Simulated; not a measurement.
# C3H6SSi: vertical energies of changing the electron count from a Python script

What does it cost to change the electron count of C3H6SSi? A script is to give vertical energies of changing the electron count; the system is C3H6SSi. SMILES: C=CC([SiH3])=S.

Computed with an electronic-structure code through its Python package. Level of theory: PBE0+D4/def2-SVPD.

## Step 1: The structure

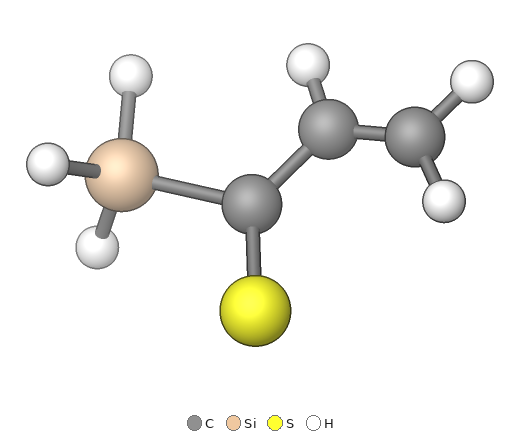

The structure that the script starts from, seen from a chosen angle (carbon grey, silicon light orange, sulfur yellow, hydrogen white).

No structure file is read: the coordinates are typed or built in the script.

## Step 2: Script

ip_c3h6ssi.py

```python
from dataclasses import dataclass

import dft as az


@dataclass
class Settings:
    basis_set: str = "def2-SVPD"
    xc: str = "pbe0"
    dispersion: str = "d4"


settings = Settings()


def energy(molecule, charge=0, unpaired=0):
    calc = (
        molecule.calculation()
        .basis(gaussian=settings.basis_set)
        .functional(settings.xc, dispersion=settings.dispersion)
    )
    if charge:
        calc = calc.charge(charge)
    if unpaired:
        calc = calc.spin("collinear", total=unpaired)
    return calc.run(threads=1, pin="off").report["free_energy_ev"]

GEOMETRY = """
C    -1.60470    1.35610    0.58640
C    -0.79380    0.37490    0.52990
C     0.22970    0.22580   -0.53170
Si    1.44790   -1.29990   -0.38040
S     0.60230    1.22560   -1.83390
H    -1.65520    2.22120   -0.15590
H    -2.37110    1.46070    1.36690
H    -0.81350   -0.37290    1.29210
H     0.97750   -2.10110    0.85130
H     2.80670   -0.94710   -0.16210
H     1.23970   -2.20030   -1.54190
"""


def main() -> None:
    molecule = az.Crystal.molecule()
    for line in GEOMETRY.strip().splitlines():
        symbol, *xyz = line.split()
        molecule = molecule.atom(symbol, [float(v) for v in xyz])

    parent = energy(molecule, 0, 0)
    cation = energy(molecule, 1, 1)
    print(f"E(N)   = {parent:.5f} eV")
    print(f"E(N-1) = {cation:.5f} eV  (1 unpaired)")
    print(f"vertical ionisation energy {cation - parent:.3f} eV")
    anion = energy(molecule, -1, 1)
    print(f"E(N+1) = {anion:.5f} eV  (1 unpaired)")
    print(f"vertical electron affinity {parent - anion:.3f} eV" + ("" if anion < parent else " (unbound in this basis)"))
    print(f"fundamental gap IP - EA = {cation + anion - 2 * parent:.3f} eV")


if __name__ == "__main__":
    main()
```

## Step 3: Running it

The run is started by

```console
python ip_c3h6ssi.py
```

Log:

```text
E(N)   = -21901.10577 eV
E(N-1) = -21892.72007 eV  (1 unpaired)
vertical ionisation energy 8.386 eV
E(N+1) = -21902.61469 eV  (1 unpaired)
vertical electron affinity 1.509 eV
fundamental gap IP - EA = 6.877 eV
```

Wall time 24 s (1 thread of Intel Xeon 6975P-C (Granite Rapids), shared host); peak memory 0.57 GiB.

Lines on the test bed's own set-up are left out of the output.

## Step 4: What each run gave

The 3 runs, in the order started:

```
run              system  unpaired or total moment  energy (eV)  <S²>  SCF cycles  CPU time (s)
  1             C3H6SSi                   not set  -21901.1058  0.00          18           3.9
  2  C3H6SSi, charge +1                         1  -21892.7201  0.76          33            12
  3  C3H6SSi, charge -1                         1  -21902.6147  0.76          20           8.1
```

Totals carry meaning only in balanced differences at one level of theory.

## Step 5: What came out

| quantity | value |
| --- | --- |
| vertical ionisation energy | 8.386 eV |
| vertical electron affinity | 1.509 eV |
| runs compared | 3 |

In words: The ionisation energy is a difference of two total energies at the neutral geometry. The anion lies below the neutral molecule at this geometry. At this unrelaxed geometry removing an electron costs 8.39 eV and adding one releases 1.51 eV. The geometry is a force-field or estimated start, not a minimum of this method, and the basis set is short of its limit. All parts are taken at fixed geometry, without zero-point energy. At an unrelaxed start these energies can be a whole eV from those at the minimum, and a small affinity can change sign.
